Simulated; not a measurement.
# Scatterers in a linear Li chain, part 2 of 5

Wanted: T(E), conductance and thermopower of the chain with each of a few defects.

DFT PBE, plane waves, PAW; relaxation of a chain's period (the session's first sound run).

So far. Step 2 (The relaxed wire): The cell's length comes to 3.011 Å with no moment. That is +26 % against the start, more than a small adjustment.

## 3. The wire at its relaxed period

This step: DFT PBE, plane waves, PAW; channels and complex bands of a perfect chain.

At the relaxed period the Bloch states of the perfect chain are found at each energy: those that move forward count the open channels, and those that decay describe how a disturbance dies away inside the wire itself. An energy step of 0.035 eV is under the 0.039 eV that the program asks for its thermal average at 300 K.

The input, input.yaml:

```yaml
crystal:
  lattice:
    - [7.5, 0.0, 0.0]
    - [0.0, 7.5, 0.0]
    - [0.0, 0.0, 3.0114145677]
  atoms:
    - { symbol: Li, position: [0.5, 0.5, 0.0] }
kpoints:
  mp_grid: { grid: [1, 1, 27] }
scf:
  occupations: { method: fermi_dirac, width: 0.05 }
hamiltonian:
  xc: pbe
output:
  transmission:
    e_range: [-2, 2]
    de: 0.035
    kmesh: [1, 1]
    reduced_basis: true
    leads: [[0, 0]]
```

The run is started by

```bash
$ dft run input.yaml --threads 4 --pin off --max-ram 8192MiB --backend cpu --events-out ev --progress --plain --runs-dir out
```

Numbers of over 12 decimals in the logs are rounded to 6 here.

Log:

```text
[...]
Crystal: 1 atoms, lattice volume = 169.392 Å³
Basis set: ecut = 420 eV, 3323 PW (Γ)
Bands: 6, of which v1, the nominal top of the filled ones, is band 2 counted from 1 (1 counted from 0)
Symmetry: 16 space group operations
[...]
k-points: 14 of 27
[...]
SCF iter   1: F=—  HF=-203.727097 eV  |F-HF|=—  |Δ(HF+E_count)|=         —  Δρ=7.01e-4  dr2=6.10e-3  ethr=1.77e-3  ⟨swp⟩=4.6  Hψ=687  notcnv=0
[...]
SCF iter   6: F=-203.726421 eV  HF=-203.726421 eV  |F-HF|=7.43e-10  |Δ(HF+E_count)|=   2.67e-8  Δρ=3.14e-7  dr2=1.17e-10  ethr=1.53e-10  ⟨swp⟩=1.4  Hψ=262  notcnv=0
SCF 1 converged in 6 iterations: F = -203.726421 eV  dr2 = 1.17e-10
[...]
transmission: 4 of 24 steps passed
transmission: 8 of 24 steps passed
[...]
transmission: 24 of 24 steps passed
SCF converged after 6 iterations
Free energy (F): -203.726421 eV
[...]
Internal energy: -203.720566 eV  (E = F + TS)
E sigma→0 (E₀):  -203.723494 eV
Entropy (-TS):   -0.005855 eV (-5.855 meV/atom)
Fermi energy:    -2.786402 eV
[...]
--- Band table (eV; the first three rows and the last of 14) ---
[...]
--- Transmission ---
  basis      : 497 plane waves across, 4 finite elements along
  points     : 1, standing for a mesh of 1 x 1
  filling    : by the input's occupations and mesh, since the crystals that have channels conduct as metals do. If one of these is a semiconductor, that mesh has misplaced its level
  energies   : 115 from -2.000000 to 1.990000 eV about the Fermi level, 0.035000 eV apart; the leads are filled to 0.000000 eV, and channels, transmission and decay are at -0.005000 eV
  crystal 0  : Li1, at the sites [0, 0], period 3.0114 Å: whole cells are its period
    offset         : up to 0.0000 Å between an atom of the period and one for which it stands
    filled         : 8.0 meV over the level at which it is neutral
    channels       : 1.000000e0 a spin
    conductance    : 1.3774e14 S/m² at 300 K; may be off by some 0.0 % by where its bands' edges are placed, 0.0 % from the distance to neutral
```

The job ended after 4.7 s (4 threads of Arm Neoverse V2, shared host; peak memory 0.35 GiB).

This step gave:

```yaml
energy_at_zero_smearing: -203.7235 eV
channels_at_the_energy_nearest_the_fermi_level_one_spin: 1
conductance_of_the_lead_as_this_run_defines_it: 1.0000 G₀
band_gap: 0 eV
```

Open channels of the lead, one spin against energy, zero at the Fermi level:

| energy (eV) | open channels of the lead, one spin |
| --- | --- |
| -0.985 | 0 |
| -0.495 | 1 |
| -0.005 | 1 |
| 0.485 | 1 |
| 1.010 | 1 |
| 1.500 | 0 |

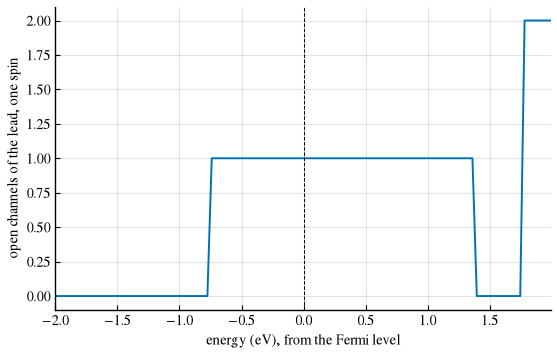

Open channels of the lead, one spin against energy.

The slowest values at each energy, most degenerate partners merged, listed up to 1.5 1/Å. Table of Im kz of the slowest decaying states by energy, zero at the Fermi level:

```
energy (eV)  decay 1 (Å⁻¹)  decay 2 (Å⁻¹)  decay 3 (Å⁻¹)  decay 4 (Å⁻¹)
     -2.000          0.641           1.00           1.24           1.25
     -1.510          0.500          0.934           1.18           1.19
     -0.985          0.273          0.856           1.12           1.13
     -0.495          0.777           1.06           1.06           1.28
     -0.005          0.688          0.989           1.00           1.23
      0.485          0.586          0.912          0.935           1.18
      1.010          0.451          0.822          0.858           1.12
      1.500         0.0995          0.270          0.726          0.780
```

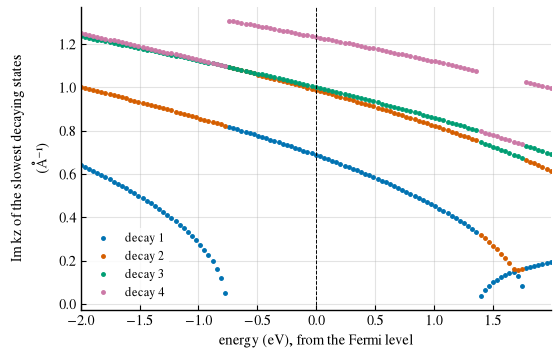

Im kz of the slowest decaying states, plotted against energy.

By hand: the program gives 1.3774 × 10^14 S/m² over the cell's cross-section of 56.25 Å² = 5.625 × 10^-19 m², so one cell conducts 7.748 × 10^-5 S. Divided by G0 = 2e²/h = 7.748 × 10^-5 S this is 1.000 G0, a resistance of 12.9 kΩ.

At the computed energy nearest the Fermi level there are 1 channel a spin, and the thermal average gives 1.000 G₀.

## 4. Relaxing the junction, 13 atoms

This step: DFT PBE, plane waves, PAW; relaxation of a junction in a chain, ends held.

System of this step: linear Li chain, one Li replaced by Sc. The cell holds 13 atoms: 12 Li and 1 Sc. Cell: a = 7.500 Å, b = 7.500 Å, c = 39.904 Å, α = 90.0°, β = 90.0°, γ = 90.0°. Regions: held atoms, 7 atoms (7 Li); free atoms, 6 atoms (5 Li and 1 Sc). Vacuum lies along a and b. The structure's axis is c.

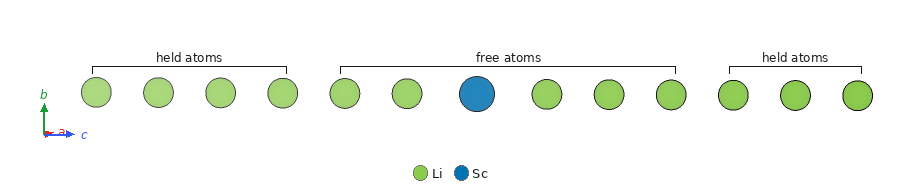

The cell of this step (lithium green, scandium blue).

6 atoms at the defect are free to relax, while 7 stay where the perfect chain has them, so that the ends still repeat as a lead.

The input, input.yaml:

```yaml
crystal:
  lattice:
    - [7.5, 0.0, 0.0]
    - [0.0, 7.5, 0.0]
    - [0.0, 0.0, 39.90438938]
  atoms:
    - { symbol: Li, position: [0.5, 0.5, 0.0] }
    - { symbol: Li, position: [0.5, 0.5, 0.075465747] }
    - { symbol: Li, position: [0.5, 0.5, 0.150931495] }
    - { symbol: Li, position: [0.5, 0.5, 0.226397242] }
    - { symbol: Li, position: [0.5, 0.5, 0.301862989] }
    - { symbol: Li, position: [0.5, 0.5, 0.377328737] }
    - { symbol: Sc, position: [0.5, 0.5, 0.462267126], spin: 1.0 }
    - { symbol: Li, position: [0.5, 0.5, 0.547205516] }
    - { symbol: Li, position: [0.5, 0.5, 0.622671263] }
    - { symbol: Li, position: [0.5, 0.5, 0.698137011] }
    - { symbol: Li, position: [0.5, 0.5, 0.773602758] }
    - { symbol: Li, position: [0.5, 0.5, 0.849068505] }
    - { symbol: Li, position: [0.5, 0.5, 0.924534253] }
magnetization:
  spin_polarized: true
kpoints:
  mp_grid: { grid: [1, 1, 2] }
scf:
  occupations: { method: fermi_dirac, width: 0.05 }
hamiltonian:
  xc: pbe
relax:
  constraints: [{ sites: [0, 1, 2, 3, 10, 11, 12] }]
  f_tol: 0.03
  max_steps: 40
```

Log:

```text
Warning: crystal.symmetry: narrowed to the stabiliser of the relax constraints — unitary ops 16 → 8; lowered at sites 3, 9 (the operations that carried what is held of a site onto what its image site leaves free; the constrained walk keeps no symmetry that its constraints do not admit)
[...]
Crystal: 13 atoms, lattice volume = 2244.622 Å³
Basis set: ecut = 420 eV, 43973 PW (Γ), exchange–correlation on 108×108×540 points (8 copies of the dense FFT grid, shifted against one another)
Bands: 37, of which v1, the nominal top of the filled ones, is band 24 counted from 1 (23 counted from 0)
Symmetry: 8 space group operations
k-points: 2
[...]
Starting moments: Σ|m| = 1 μB on 1 of 13 sites
[...]
SCF iter   1: F=—  HF=-4577.067218 eV  |F-HF|=—  |Δ(HF+E_count)|=         —  Δρ=2.53e-3 (↑2.53e-3 ↓1.55e-3)  dr2=2.06e0  dr2_m=1.96e-2  M=1.078 μB ∫|m|=1.081 μB  β_m=0.30  ethr=3.10e-3  ⟨swp⟩=17.0  Hψ=998  notcnv=0
[...]
SCF iter  27: F=-4577.645724 eV  HF=-4577.645739 eV  |F-HF|=1.48e-5  |Δ(HF+E_count)|=   3.01e-5  Δρ=9.55e-6 (↑9.55e-6 ↓3.16e-6)  dr2=7.47e-6  dr2_m=4.30e-7  M=1.008 μB ∫|m|=7.641 μB  ethr=1.08e-8  ⟨swp⟩=2.5  Hψ=436  notcnv=0
at 6 of the mixer's solves, the last at iteration 15, it left a direction of its history that read negative out of its fit and stepped the other way along it
SCF 1 converged in 27 iterations: F = -4577.645724 eV  dr2 = 7.47e-6
[...]
relax step   1: F+E_penalty+E_count = -4577.64572445 eV  Δ(F+E_penalty+E_count) = +0.000e0 eV  max|allowed force component| = 1.194e-1 eV/Å  Δτ_max = 0.0000 Å  (27 SCF iters, dr2 threshold 2.25e-5 eV, accepted)
[...]
Starting moments: Σ|m| = 1 μB on 1 of 13 sites; this step starts from the density that it was given
[...]
SCF iter   9: F=-4577.656954 eV  HF=-4577.656954 eV  |F-HF|=3.71e-7  |Δ(HF+E_count)|=   5.26e-8  Δρ=1.67e-7 (↑1.67e-7 ↓1.43e-7)  dr2=4.75e-9  dr2_m=2.72e-10  M=1.011 μB ∫|m|=7.641 μB  ethr=1.68e-10  ⟨swp⟩=3.0  Hψ=412  notcnv=0
SCF 2 converged in 9 iterations: F = -4577.656954 eV  dr2 = 4.75e-9
[...]
relax step   2: F+E_penalty+E_count = -4577.65695410 eV  Δ(F+E_penalty+E_count) = -1.123e-2 eV  max|allowed force component| = 6.108e-2 eV/Å  Δτ_max = 0.0696 Å  (9 SCF iters, accepted)
SCF iter   1: F=—  HF=-4577.659741 eV  |F-HF|=—  |Δ(HF+E_count)|=         —  Δρ=1.13e-4 (↑1.13e-4 ↓7.61e-5)  dr2=6.56e-4  dr2_m=9.04e-5  M=1.015 μB ∫|m|=7.645 μB  β_m=0.65  ethr=1.31e-5  ⟨swp⟩=3.5  Hψ=344  notcnv=0  defer=4
[...]
SCF iter  10: F=-4577.659994 eV  HF=-4577.659994 eV  |F-HF|=6.86e-9  |Δ(HF+E_count)|=   1.47e-9  Δρ=2.11e-7 (↑2.11e-7 ↓6.06e-8)  dr2=1.63e-9  dr2_m=2.48e-10  M=1.013 μB ∫|m|=7.643 μB  ethr=1.30e-10  ⟨swp⟩=3.0  Hψ=381  notcnv=0
SCF 3 converged in 10 iterations: F = -4577.659994 eV  dr2 = 1.63e-9
relax step   3: F+E_penalty+E_count = -4577.65999376 eV  Δ(F+E_penalty+E_count) = -3.040e-3 eV  max|allowed force component| = 1.553e-2 eV/Å  Δτ_max = 0.0441 Å  (10 SCF iters, accepted)
SCF converged after 10 iterations
Magnetization: 1.0131 μB (24.0065 up, 22.9935 down)
Absolute magnetization: 7.6639 μB (∫|ρ↑−ρ↓|, with the PAW one-centre terms)
[...]
Per-site moments (μB) at R_I (Å): [(-5.554650209925096e-5, 1.242209), (-0.000290843, 1.242209), (-0.000343002, 1.242209), (-0.00652766, 1.242209), (-0.00622829, 1.260603), (-0.040149, 1.260603), (1.027436, 1.356092), (-0.040148, 1.259887), (-0.00600516, 1.259053), (-0.00464625, 1.254614), (0.00145575, 1.242209), (-0.000233589, 1.242209), (-5.5343295683790876e-5, 1.242209)]
Free energy (F): -4577.659994 eV
[...]
Internal energy: -4577.583761 eV  (E = F + TS)
E sigma→0 (E₀):  -4577.621877 eV
Entropy (-TS):   -0.076233 eV (-5.864 meV/atom)
Fermi energy:    -2.658429 eV
[...]
--- Forces (eV/Å), atoms counted from 1 ---
  atom   1  Li    -0.00000000     0.00000000     0.00023518
  atom   2  Li     0.00000000     0.00000000    -0.00092712
  atom   3  Li    -0.00000000     0.00000000     0.00206350
  atom   4  Li    -0.00000000     0.00000000     0.02552910
  atom   5  Li    -0.00000000     0.00000000     0.00092942
  atom   6  Li    -0.00000000     0.00000000     0.01430496
  atom   7  Sc    -0.00000000     0.00000000    -0.00021662
  atom   8  Li    -0.00000000     0.00000000    -0.01553225
  atom   9  Li    -0.00000000     0.00000000    -0.00164536
  atom  10  Li    -0.00000000     0.00000000    -0.00257057
  atom  11  Li     0.00000000     0.00000000    -0.02226107
  atom  12  Li     0.00000000     0.00000000     0.00018130
  atom  13  Li    -0.00000000     0.00000000    -0.00008523
  max |Σ_I F_I| component: 5.25e-6 eV/Å
--- Relaxed structure (3 steps of the walk, 3 accepted, 0 SCFs on fresh bases) ---
  F+E_penalty+E_count = -4577.65999376 eV   max|allowed force component| = 1.553e-2 eV/Å
  atoms:
    - { symbol: Li, position: [0.5, 0.5, -1.9230770608425785e-10] }
    - { symbol: Li, position: [0.5, 0.5, 0.075466] }
    - { symbol: Li, position: [0.5, 0.5, 0.150931] }
    - { symbol: Li, position: [0.5, 0.5, 0.226397] }
    - { symbol: Li, position: [0.5, 0.5, 0.302994] }
    - { symbol: Li, position: [0.5, 0.5, 0.379577] }
    - { symbol: Sc, position: [0.5, 0.5, 0.461970] }
    - { symbol: Li, position: [0.5, 0.5, 0.544354] }
    - { symbol: Li, position: [0.5, 0.5, 0.620894] }
    - { symbol: Li, position: [0.5, 0.5, 0.697383] }
    - { symbol: Li, position: [0.5, 0.5, 0.773603] }
    - { symbol: Li, position: [0.5, 0.5, 0.849069] }
    - { symbol: Li, position: [0.5, 0.5, 0.924534] }
```

It took 45 s on 4 threads; peak memory 2.5 GiB.

Relaxation path:

```
step  energy less that of the first step (eV)  largest force component (eV/Å)
   1                                   0.0000                          0.1194
   2                                  -0.0112                          0.0611
   3                                  -0.0143                          0.0155
```

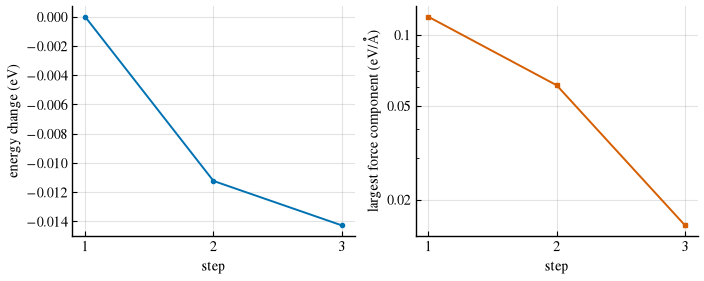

Energy and largest force along the relaxation.

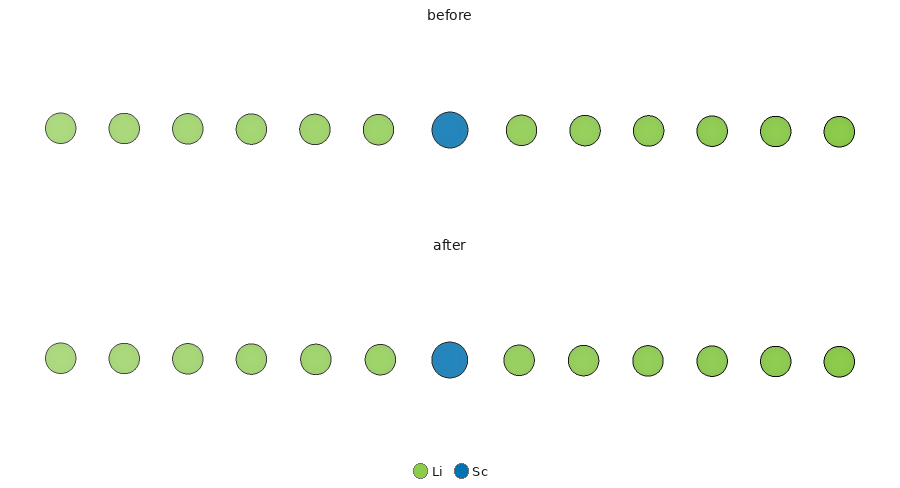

The structure before and after the relaxation, drawn at the same scale.

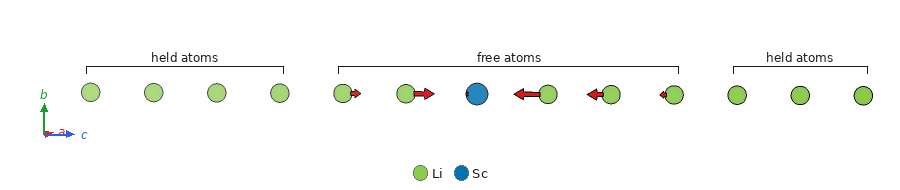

Displacements in the relaxation, exaggerated; the longest in the cell stands for 0.11 Å.

The atoms that moved most (Å):

```
atom     dx     dy      dz  length
 Li8  0.000  0.000  -0.114   0.114
 Li6  0.000  0.000   0.090   0.090
 Li9  0.000  0.000  -0.071   0.071
 Li5  0.000  0.000   0.045   0.045
Li10  0.000  0.000  -0.030   0.030
 Sc7  0.000  0.000  -0.012   0.012
```

The relaxed structure:

```cif
data_structure
_symmetry_space_group_name_H-M 'P 1'
_symmetry_Int_Tables_number 1
_cell_length_a 7.5000
_cell_length_b 7.5000
_cell_length_c 39.9044
_cell_angle_alpha 90.000
_cell_angle_beta 90.000
_cell_angle_gamma 90.000
_cell_volume 2244.62
loop_
_atom_site_label
_atom_site_type_symbol
_atom_site_fract_x
_atom_site_fract_y
_atom_site_fract_z
_atom_site_occupancy
Li1 Li 0.50000 0.50000 0.00000 1
Li2 Li 0.50000 0.50000 0.07547 1
Li3 Li 0.50000 0.50000 0.15093 1
Li4 Li 0.50000 0.50000 0.22640 1
Li5 Li 0.50000 0.50000 0.30299 1
Li6 Li 0.50000 0.50000 0.37958 1
Sc7 Sc 0.50000 0.50000 0.46197 1
Li8 Li 0.50000 0.50000 0.54435 1
Li9 Li 0.50000 0.50000 0.62089 1
Li10 Li 0.50000 0.50000 0.69738 1
Li11 Li 0.50000 0.50000 0.77360 1
Li12 Li 0.50000 0.50000 0.84907 1
Li13 Li 0.50000 0.50000 0.92453 1
```

This step gave:

```
energy at zero smearing : -4577.6219 eV
total moment            : 1.013 μB
absolute moment         : 7.664 μB
```

Site moment by atom:

| atom | site moment (μB) |
| --- | --- |
| Li1 | 0.00 |
| Li2 | 0.00 |
| Li3 | 0.00 |
| Li4 | -0.01 |
| Li5 | -0.01 |
| Li6 | -0.04 |
| Sc7 | 1.03 |
| Li8 | -0.04 |
| Li9 | -0.01 |
| Li10 | 0.00 |
| Li11 | 0.00 |
| Li12 | 0.00 |
| Li13 | 0.00 |

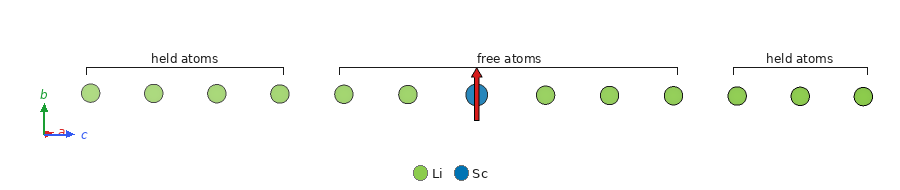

Site moment as arrows, the longest 1.03 μB. Up and down stand for the sign. Arrows give size and sign along the axis of quantisation, drawn up and down the page.

The largest force component on a free atom ends at 0.016 eV/Å, under the limit of 0.03. Sc ends nearest to Li at 3.29 Å and Li at 3.29 Å; its sphere holds +1.03 μB.

[end of part 2 of 5]

[Logs are printed without paths, hosts, clocks, repeated set-up lines and the standing remarks that a program may print on its own settings, such as how far it seeks lower states.]

[Hosts, paths, dates, database ids (printed as entryN), source tags and the programs' standing remarks are cut or masked in the printed files.]
